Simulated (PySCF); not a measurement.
# B₉H₉Se: NMR shieldings, spin-spin couplings, relativistic core levels

Aim: compute the NMR shieldings, spin-spin couplings, relativistic core levels of B₉H₉Se.

Computed with PySCF 2.14.0 and routines of our own; the level stands in each step. Atoms count from 0.

### Step 1. The system as given

19 atoms, charge 0, multiplicity 1; geometry from: GFN2-xTB.

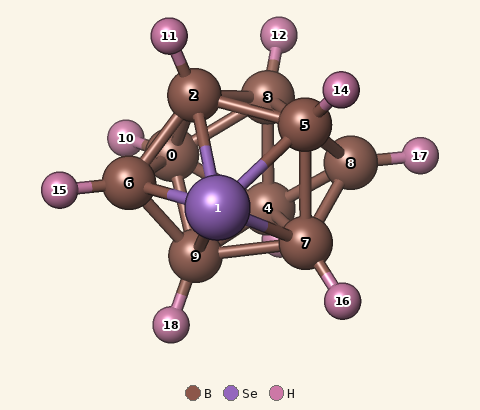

The starting geometry (boron brown, selenium purple, hydrogen pink).

### Step 2. NMR shieldings: PBE/pcJ-1 Se:dyall-v2z, spin–orbit

Job settings and geometry (Å):

```
{"job": {"kind": "hnmr", "xc": "PBE", "basis": {"default": "pcJ-1", "Se": "dyall-v2z"}, "rel": "so"}, "charge": 0, "multiplicity": 1}
B      0.158290     0.679750    -1.260070
Se    -0.318570     1.143890     1.681430
B      1.298590     0.858100     0.137680
B      1.066760    -0.712450    -0.572270
B     -0.768870    -0.808380    -0.854220
B      0.846730    -0.598480     1.220180
B     -0.078080     1.910350    -0.136190
B     -1.107970    -0.699900     0.920390
B      0.041670    -1.762350     0.324740
B     -1.360160     0.719990    -0.270210
H      0.313490     1.003900    -2.380710
H      2.322400     1.382360     0.383960
H      1.972100    -1.179480    -1.163040
H     -1.403500    -1.356190    -1.681390
H      1.506180    -0.841120     2.167300
H     -0.125100     3.080920    -0.225770
H     -1.991930    -1.024680     1.629560
H      0.086390    -2.930300     0.428480
H     -2.458410     1.134080    -0.349850
```

With the program's defaults for keys left out, this is: PBE/pcJ-1 Se:dyall-v2z GIAO NMR shielding, X2C with spin-orbit coupling, screened-nuclear two-electron part, Gaussian nuclei, gas phase.

Command:

```sh
OMP_NUM_THREADS=1 python heavy_run.py task.json out
```

This one command runs all jobs of the session in turn.

What it wrote:

```text
spin-free SCF
coarse grid: 76200 points
cycle   1  E = -2658.1763723373  dE =  1.951e+00  |g| = 9.849e-01  |ddm| = 4.345e+00
cycle   2  E = -2656.0409133549  dE =  2.135e+00  |g| = 2.863e+00  |ddm| = 6.487e+00
cycle   3  E = -2658.4019446314  dE = -2.361e+00  |g| = 4.267e-01  |ddm| = 5.924e+00
cycle   4  E = -2658.3868901359  dE =  1.505e-02  |g| = 4.792e-01  |ddm| = 1.015e+00
cycle   5  E = -2658.4559604373  dE = -6.907e-02  |g| = 1.049e-01  |ddm| = 5.796e-01
cycle   6  E = -2658.4592555910  dE = -3.295e-03  |g| = 2.818e-02  |ddm| = 1.626e-01
cycle   7  E = -2658.4594898131  dE = -2.342e-04  |g| = 6.543e-03  |ddm| = 3.891e-02
cycle   8  E = -2658.4595018464  dE = -1.203e-05  |g| = 2.249e-03  |ddm| = 1.107e-02
cycle   9  E = -2658.4595033056  dE = -1.459e-06  |g| = 5.317e-04  |ddm| = 3.218e-03
final grid: 162296 points
cycle  10  E = -2658.4597780181  dE = -2.656e-07  |g| = 1.369e-03  |ddm| = 7.773e-03
cycle  11  E = -2658.4597771544  dE =  8.637e-07  |g| = 1.926e-03  |ddm| = 3.710e-03
cycle  12  E = -2658.4597781325  dE = -9.782e-07  |g| = 7.847e-04  |ddm| = 3.323e-03
cycle  13  E = -2658.4597782455  dE = -1.130e-07  |g| = 4.246e-04  |ddm| = 1.263e-03
cycle  14  E = -2658.4597782975  dE = -5.200e-08  |g| = 8.133e-05  |ddm| = 5.500e-04
cycle  15  E = -2658.4597782994  dE = -1.843e-09  |g| = 2.840e-05  |ddm| = 1.188e-04
converged SCF energy = -2658.4597782994
two-component SCF
cycle   1  E = -2658.4043645448  dE = -2.658e+03  |FDS-SDF| = 1.947e+01
cycle   2  E = -2658.5242902195  dE = -1.199e-01  |FDS-SDF| = 6.789e-03
cycle   3  E = -2658.5242896004  dE =  6.191e-07  |FDS-SDF| = 3.150e-03
cycle   4  E = -2658.5242882675  dE =  1.333e-06  |FDS-SDF| = 3.387e-03
cycle   5  E = -2658.5242902413  dE = -1.974e-06  |FDS-SDF| = 8.926e-04
cycle   6  E = -2658.5242905098  dE = -2.684e-07  |FDS-SDF| = 8.373e-05
cycle   7  E = -2658.5242905105  dE = -6.999e-10  |FDS-SDF| = 5.977e-05
converged, E = -2658.5242905105

Field gradients (au) and densities at the nuclei (bohr^-3)
atom        Vxx        Vyy        Vzz        centre      nuclear mean
  0 B     -0.0116    -0.1327     0.1444         70.948         70.947
  1 Se    -0.1218    -0.9373     1.0591      36635.886      36587.494
  2 B     -0.0950    -0.1962     0.2912         71.012         71.011
  3 B     -0.0295    -0.1030     0.1325         70.938         70.937
  4 B     -0.0295    -0.1032     0.1327         70.938         70.937
  5 B     -0.0026    -0.1968     0.1994         71.004         71.003
  6 B      0.0172     0.1784    -0.1956         71.031         71.030
  7 B     -0.0024    -0.1967     0.1991         71.004         71.003
  8 B      0.0605     0.0678    -0.1283         70.993         70.993
  9 B     -0.0948    -0.1961     0.2909         71.012         71.011
 10 H     -0.1136    -0.1216     0.2351          0.462          0.462
 11 H     -0.1079    -0.1267     0.2347          0.463          0.463
 12 H     -0.1136    -0.1231     0.2366          0.459          0.459
 13 H     -0.1135    -0.1230     0.2365          0.459          0.459
 14 H     -0.1092    -0.1218     0.2310          0.463          0.463
 15 H     -0.1136    -0.1229     0.2365          0.464          0.464
 16 H     -0.1094    -0.1220     0.2314          0.463          0.463
 17 H     -0.1204    -0.1207     0.2412          0.464          0.464
 18 H     -0.1079    -0.1267     0.2345          0.463          0.463
without picture change
  1 Se                           1.0939                     58412.269

Core orbital energies (eV)
atom   shell        mean    spread
  1 Se 1s       -12492.132   0.000
  1 Se 2s        -1607.136   0.000
  1 Se 3s         -214.999   0.000
  1 Se 4s          -20.798   0.000
  1 Se 2p1/2     -1441.643   0.000
  1 Se 2p3/2     -1400.329   0.014
  1 Se 3p1/2      -158.484   0.000
  1 Se 3p3/2      -152.642   0.033
  1 Se 3d3/2       -55.324   0.031
  1 Se 3d5/2       -54.464   0.041

vertical triplet (scalar unrestricted SCF): 3.265 eV

Shielding tensors (ppm)
atom      isotropic    diamagn.    paramagn.     s11        s22        s33       span
  0 B       109.56      191.02      -81.46      80.62      99.62     148.43      67.81
  1 Se     2260.53     2882.87     -622.35    1607.89    2098.56    3075.12    1467.23
  2 B       121.76      195.44      -73.68      75.56     116.07     173.66      98.10
  3 B       132.98      192.17      -59.19     105.59     129.81     163.55      57.96
  4 B       132.94      192.15      -59.21     105.49     129.81     163.51      58.03
  5 B       123.63      195.73      -72.09      90.75     127.16     152.99      62.25
  6 B        95.50      195.48      -99.98      65.32     101.03     120.15      54.84
  7 B       123.62      195.75      -72.13      90.76     127.10     153.00      62.24
  8 B        73.02      188.25     -115.23      58.46      79.84      80.75      22.30
  9 B       121.88      195.43      -73.55      75.79     116.25     173.62      97.84
 10 H        27.79       28.35       -0.56      22.60      23.55      37.21      14.61
 11 H        30.48       29.39        1.09      24.75      26.12      40.57      15.82
 12 H        30.57       28.06        2.51      24.49      26.95      40.28      15.79
 13 H        30.56       28.06        2.50      24.48      26.94      40.27      15.79
 14 H        29.42       29.79       -0.37      22.38      26.06      39.82      17.44
 15 H        26.65       30.59       -3.94      20.89      23.33      35.74      14.85
 16 H        29.42       29.79       -0.37      22.39      26.06      39.81      17.43
 17 H        25.50       29.14       -3.64      21.76      22.17      32.56      10.80
 18 H        30.49       29.38        1.10      24.75      26.12      40.59      15.85
```

It took 14 min on 1 thread of Intel Xeon at 2.50GHz, shared host; peak memory 2.3 GiB.

Key values:

| quantity | value |
| --- | --- |
| energy from spin-orbit coupling | -0.0645 Eh |

Orbitals, density, ELF and potential are computed afterwards from the orbital file.

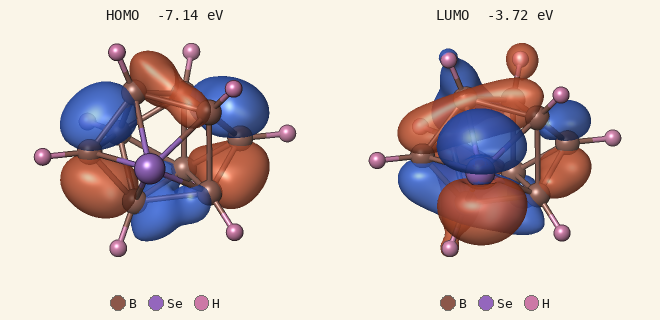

PBE/dyall-v2z+pcJ-1 orbitals near the gap, drawn at the value that encloses 70 % of each; the two colours are the two signs.

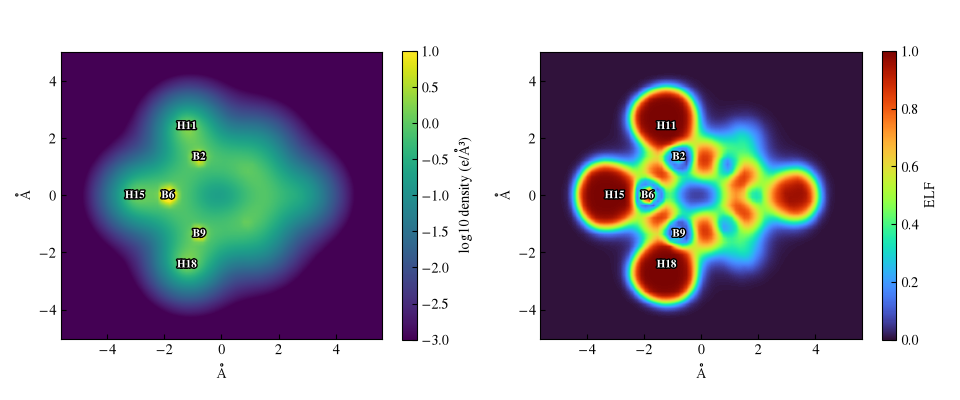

Density (left) and ELF (right) in a plane through or near 6 of the atoms.

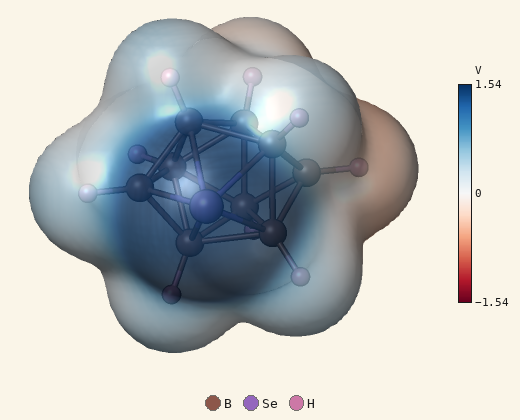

The potential that a unit positive charge feels on the 0.002 e/bohr³ surface, from -0.49 to 1.54 V.

### Step 3. Spin-spin couplings: PBE/pcJ-1 Se:dyall-v2z, spin–orbit

The job, as its differences from that of step 2:

```diff
@@ -1,2 +1,2 @@
-{"job": {"kind": "hnmr", "xc": "PBE", "basis": {"default": "pcJ-1", "Se": "dyall-v2z"}, "rel": "so"}, "charge": 0, "multiplicity": 1}
+{"job": {"kind": "hj", "xc": "PBE", "basis": {"default": "pcJ-1", "Se": "dyall-v2z"}, "rel": "so", "atoms": [1]}, "charge": 0, "multiplicity": 1}
 B      0.158290     0.679750    -1.260070
```

With the program's defaults for keys left out, this is: PBE/pcJ-1 Se:dyall-v2z indirect spin-spin coupling, X2C with spin-orbit coupling, screened-nuclear two-electron part, Gaussian nuclei, gas phase.

What it wrote:

```text
spin-free SCF
coarse grid: 76200 points
cycle   1  E = -2658.1763723373  dE =  1.951e+00  |g| = 9.849e-01  |ddm| = 4.345e+00
cycle   2  E = -2656.0409133549  dE =  2.135e+00  |g| = 2.863e+00  |ddm| = 6.487e+00
cycle   3  E = -2658.4019446314  dE = -2.361e+00  |g| = 4.267e-01  |ddm| = 5.924e+00
cycle   4  E = -2658.3868901359  dE =  1.505e-02  |g| = 4.792e-01  |ddm| = 1.015e+00
cycle   5  E = -2658.4559604373  dE = -6.907e-02  |g| = 1.049e-01  |ddm| = 5.796e-01
cycle   6  E = -2658.4592555910  dE = -3.295e-03  |g| = 2.818e-02  |ddm| = 1.626e-01
cycle   7  E = -2658.4594898131  dE = -2.342e-04  |g| = 6.543e-03  |ddm| = 3.891e-02
cycle   8  E = -2658.4595018464  dE = -1.203e-05  |g| = 2.249e-03  |ddm| = 1.107e-02
cycle   9  E = -2658.4595033056  dE = -1.459e-06  |g| = 5.317e-04  |ddm| = 3.218e-03
final grid: 162296 points
cycle  10  E = -2658.4597780181  dE = -2.656e-07  |g| = 1.369e-03  |ddm| = 7.773e-03
cycle  11  E = -2658.4597771544  dE =  8.637e-07  |g| = 1.926e-03  |ddm| = 3.710e-03
cycle  12  E = -2658.4597781325  dE = -9.782e-07  |g| = 7.847e-04  |ddm| = 3.323e-03
cycle  13  E = -2658.4597782455  dE = -1.130e-07  |g| = 4.246e-04  |ddm| = 1.263e-03
cycle  14  E = -2658.4597782975  dE = -5.200e-08  |g| = 8.133e-05  |ddm| = 5.500e-04
cycle  15  E = -2658.4597782994  dE = -1.843e-09  |g| = 2.840e-05  |ddm| = 1.188e-04
converged SCF energy = -2658.4597782994
two-component SCF
cycle   1  E = -2658.4043645448  dE = -2.658e+03  |FDS-SDF| = 1.947e+01
cycle   2  E = -2658.5242902195  dE = -1.199e-01  |FDS-SDF| = 6.789e-03
cycle   3  E = -2658.5242896004  dE =  6.191e-07  |FDS-SDF| = 3.150e-03
cycle   4  E = -2658.5242882675  dE =  1.333e-06  |FDS-SDF| = 3.387e-03
cycle   5  E = -2658.5242902413  dE = -1.974e-06  |FDS-SDF| = 8.926e-04
cycle   6  E = -2658.5242905098  dE = -2.684e-07  |FDS-SDF| = 8.373e-05
cycle   7  E = -2658.5242905105  dE = -6.999e-10  |FDS-SDF| = 5.977e-05
converged, E = -2658.5242905105

Indirect spin-spin couplings
  i        j     bonds      J/Hz   K/1e19 T2/J   anisotropy/Hz
  1  77Se   0  11B    2      -13.21      -17.89        23.5
  1  77Se   2  11B    1      -16.95      -22.95        11.1
  1  77Se   3  11B    2        0.44        0.59         7.3
  1  77Se   4  11B    2        0.40        0.54         7.3
  1  77Se   5  11B    1      -52.50      -71.10        27.3
  1  77Se   6  11B    1      -73.27      -99.22        58.4
  1  77Se   7  11B    1      -52.75      -71.44        27.6
  1  77Se   8  11B    2      -11.59      -15.70        20.5
  1  77Se   9  11B    1      -17.11      -23.16        11.1
  1  77Se  10   1H    3       12.74        5.54        24.5
  1  77Se  11   1H    2       17.07        7.42        16.3
  1  77Se  12   1H    3       -1.12       -0.48        41.1
  1  77Se  13   1H    3       -1.12       -0.49        40.9
  1  77Se  14   1H    2       39.06       16.97       -14.2
  1  77Se  15   1H    2       38.67       16.81       -10.6
  1  77Se  16   1H    2       39.12       17.00       -14.2
  1  77Se  17   1H    3        8.39        3.64        15.2
  1  77Se  18   1H    2       17.17        7.46        16.2
```

Wall time 7.2 min (1 thread of Intel Xeon at 2.50GHz, shared host); peak memory 2.1 GiB.

Key values:

| quantity | value |
| --- | --- |
| energy from spin-orbit coupling | -0.0645 Eh |

### Step 4. Relativistic core levels: PBE/pcJ-1 Se:dyall-v2z, spin–orbit

The job, as its differences from that of step 3:

```diff
@@ -1,2 +1,2 @@
-{"job": {"kind": "hj", "xc": "PBE", "basis": {"default": "pcJ-1", "Se": "dyall-v2z"}, "rel": "so", "atoms": [1]}, "charge": 0, "multiplicity": 1}
+{"job": {"kind": "hxps", "xc": "PBE", "basis": {"default": "pcJ-1", "Se": "dyall-v2z"}, "rel": "so", "holes": [[1, "3d"]]}, "charge": 0, "multiplicity": 1}
 B      0.158290     0.679750    -1.260070
```

Method: PBE/pcJ-1 Se:dyall-v2z core ionisation, delta-SCF with one localised hole, X2C with spin-orbit coupling, screened-nuclear two-electron part, Gaussian nuclei, gas phase.

What it wrote:

```text
spin-free SCF
coarse grid: 76200 points
cycle   1  E = -2658.1763723373  dE =  1.951e+00  |g| = 9.849e-01  |ddm| = 4.345e+00
cycle   2  E = -2656.0409133549  dE =  2.135e+00  |g| = 2.863e+00  |ddm| = 6.487e+00
cycle   3  E = -2658.4019446314  dE = -2.361e+00  |g| = 4.267e-01  |ddm| = 5.924e+00
cycle   4  E = -2658.3868901359  dE =  1.505e-02  |g| = 4.792e-01  |ddm| = 1.015e+00
cycle   5  E = -2658.4559604373  dE = -6.907e-02  |g| = 1.049e-01  |ddm| = 5.796e-01
cycle   6  E = -2658.4592555910  dE = -3.295e-03  |g| = 2.818e-02  |ddm| = 1.626e-01
cycle   7  E = -2658.4594898131  dE = -2.342e-04  |g| = 6.543e-03  |ddm| = 3.891e-02
cycle   8  E = -2658.4595018464  dE = -1.203e-05  |g| = 2.249e-03  |ddm| = 1.107e-02
cycle   9  E = -2658.4595033056  dE = -1.459e-06  |g| = 5.317e-04  |ddm| = 3.218e-03
final grid: 162296 points
cycle  10  E = -2658.4597780181  dE = -2.656e-07  |g| = 1.369e-03  |ddm| = 7.773e-03
cycle  11  E = -2658.4597771544  dE =  8.637e-07  |g| = 1.926e-03  |ddm| = 3.710e-03
cycle  12  E = -2658.4597781325  dE = -9.782e-07  |g| = 7.847e-04  |ddm| = 3.323e-03
cycle  13  E = -2658.4597782455  dE = -1.130e-07  |g| = 4.246e-04  |ddm| = 1.263e-03
cycle  14  E = -2658.4597782975  dE = -5.200e-08  |g| = 8.133e-05  |ddm| = 5.500e-04
cycle  15  E = -2658.4597782994  dE = -1.843e-09  |g| = 2.840e-05  |ddm| = 1.188e-04
converged SCF energy = -2658.4597782994
two-component SCF
cycle   1  E = -2658.4043645448  dE = -2.658e+03  |FDS-SDF| = 1.947e+01
cycle   2  E = -2658.5242902195  dE = -1.199e-01  |FDS-SDF| = 6.789e-03
cycle   3  E = -2658.5242896004  dE =  6.191e-07  |FDS-SDF| = 3.150e-03
cycle   4  E = -2658.5242882675  dE =  1.333e-06  |FDS-SDF| = 3.387e-03
cycle   5  E = -2658.5242902413  dE = -1.974e-06  |FDS-SDF| = 8.926e-04
cycle   6  E = -2658.5242905098  dE = -2.684e-07  |FDS-SDF| = 8.373e-05
cycle   7  E = -2658.5242905105  dE = -6.999e-10  |FDS-SDF| = 5.977e-05
converged, E = -2658.5242905105

Field gradients (au) and densities at the nuclei (bohr^-3)
atom        Vxx        Vyy        Vzz        centre      nuclear mean
  0 B     -0.0116    -0.1327     0.1444         70.948         70.947
  1 Se    -0.1218    -0.9373     1.0591      36635.886      36587.494
  2 B     -0.0950    -0.1962     0.2912         71.012         71.011
  3 B     -0.0295    -0.1030     0.1325         70.938         70.937
  4 B     -0.0295    -0.1032     0.1327         70.938         70.937
  5 B     -0.0026    -0.1968     0.1994         71.004         71.003
  6 B      0.0172     0.1784    -0.1956         71.031         71.030
  7 B     -0.0024    -0.1967     0.1991         71.004         71.003
  8 B      0.0605     0.0678    -0.1283         70.993         70.993
  9 B     -0.0948    -0.1961     0.2909         71.012         71.011
 10 H     -0.1136    -0.1216     0.2351          0.462          0.462
 11 H     -0.1079    -0.1267     0.2347          0.463          0.463
 12 H     -0.1136    -0.1231     0.2366          0.459          0.459
 13 H     -0.1135    -0.1230     0.2365          0.459          0.459
 14 H     -0.1092    -0.1218     0.2310          0.463          0.463
 15 H     -0.1136    -0.1229     0.2365          0.464          0.464
 16 H     -0.1094    -0.1220     0.2314          0.463          0.463
 17 H     -0.1204    -0.1207     0.2412          0.464          0.464
 18 H     -0.1079    -0.1267     0.2345          0.463          0.463
without picture change
  1 Se                           1.0939                     58412.269

Core orbital energies (eV)
atom   shell        mean    spread
  1 Se 1s       -12492.132   0.000
  1 Se 2s        -1607.136   0.000
  1 Se 3s         -214.999   0.000
  1 Se 4s          -20.798   0.000
  1 Se 2p1/2     -1441.643   0.000
  1 Se 2p3/2     -1400.329   0.014
  1 Se 3p1/2      -158.484   0.000
  1 Se 3p3/2      -152.642   0.033
  1 Se 3d3/2       -55.324   0.031
  1 Se 3d5/2       -54.464   0.041

hole in 3d5/2 of atom 1
cycle   1  E = -2655.8092513600  dE = -2.656e+03  |FDS-SDF| = 2.113e+00
cycle   2  E = -2653.8661296270  dE =  1.943e+00  |FDS-SDF| = 3.850e+00
cycle   3  E = -2655.7324320335  dE = -1.866e+00  |FDS-SDF| = 1.176e+00
cycle   4  E = -2656.1292327505  dE = -3.968e-01  |FDS-SDF| = 4.601e-01
cycle   5  E = -2656.1548372825  dE = -2.560e-02  |FDS-SDF| = 3.317e-01
cycle   6  E = -2656.1891772786  dE = -3.434e-02  |FDS-SDF| = 7.189e-02
cycle   7  E = -2656.1906585745  dE = -1.481e-03  |FDS-SDF| = 2.705e-02
cycle   8  E = -2656.1908405405  dE = -1.820e-04  |FDS-SDF| = 9.644e-03
cycle   9  E = -2656.1908690830  dE = -2.854e-05  |FDS-SDF| = 1.823e-03
cycle  10  E = -2656.1908699828  dE = -8.998e-07  |FDS-SDF| = 5.304e-04
cycle  11  E = -2656.1908700576  dE = -7.475e-08  |FDS-SDF| = 2.394e-04
converged, E = -2656.1908700576

Core binding energies (eV)
atom   line    delta-SCF   -orbital   splitting
  1 Se 3d5/2      63.495      54.46      0.86
```

Run time: 7.9 min. Hardware: 1 thread of Intel Xeon at 2.50GHz, shared host; peak memory 2.2 GiB.

From this job:

| quantity | value |
| --- | --- |
| energy from spin-orbit coupling | -0.0645 Eh |

### Step 5. Summary of results

| quantity | value |
| --- | --- |
| energy from spin-orbit coupling (step 2, PBE/pcJ-1 Se:dyall-v2z, spin–orbit) | -0.0645 Eh |
| shieldings (step 2, PBE/pcJ-1 Se:dyall-v2z, spin–orbit) | B0 109.6, Se1 2260.5, B2 121.8, B3 133.0, B4 132.9, B5 123.6, B6 95.5, B7 123.6, B8 73.0, B9 121.9 ppm |
| surface potential, least and greatest | -0.49 V and 1.54 V |
| energy from spin-orbit coupling (step 3, PBE/pcJ-1 Se:dyall-v2z, spin–orbit) | -0.0645 Eh |
| largest reduced coupling (step 3, PBE/pcJ-1 Se:dyall-v2z, spin–orbit) | Se1–B6: J = -73.3 Hz, K = -99·10¹⁹ T²/J |
| Se1 3d5/2 binding energy (step 4, PBE/pcJ-1 Se:dyall-v2z, spin–orbit) | 63.5 eV, 3d3/2 64.4 eV |
| energy from spin-orbit coupling (step 4, PBE/pcJ-1 Se:dyall-v2z, spin–orbit) | -0.0645 Eh |

In words: In step 2, Se1 has the widest tensor, 1467 ppm. By nearest atom (PBE/dyall-v2z+pcJ-1), the HOMO sits on B6, B8 about 17 % each; B2, B9 about 12 % each and the LUMO on Se1 35 %; B2, B9 about 10 % each.
